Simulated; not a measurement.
# States layer by layer in eight layers of SrO(001)

The density of states of eight layers of SrO(001), projected onto the atoms of each layer (PBE, 8 × 8 k-points in the plane). Symbols along the top name the layers, the dashed line is the valence edge. The brightest or darkest 1 % of values share one colour.

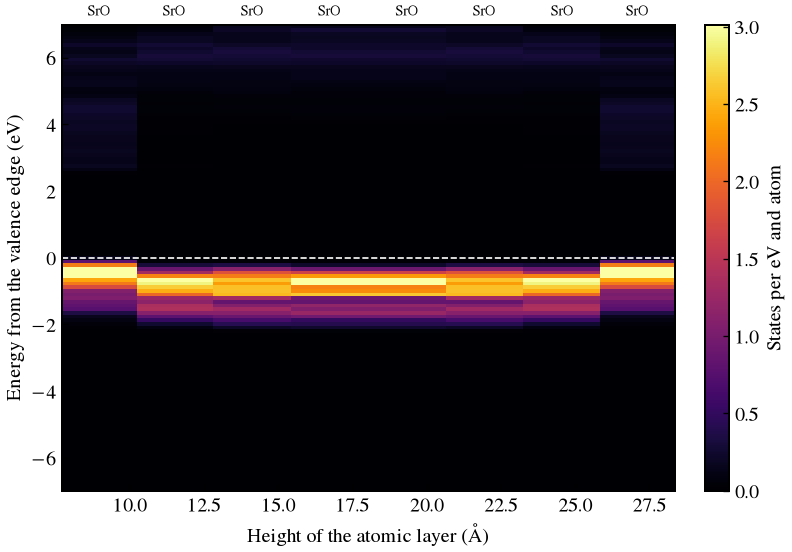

On this mesh of k-points the gap is 2.49 eV, and no layer has states in it.

Values given without a source come from calculations.

Measured cost: 34 s on 4 threads of Arm Neoverse V1, shared host (SCF and DOS, PBE, SrO, 16 atoms, k-mesh 8×8×1, cutoff 420 eV).
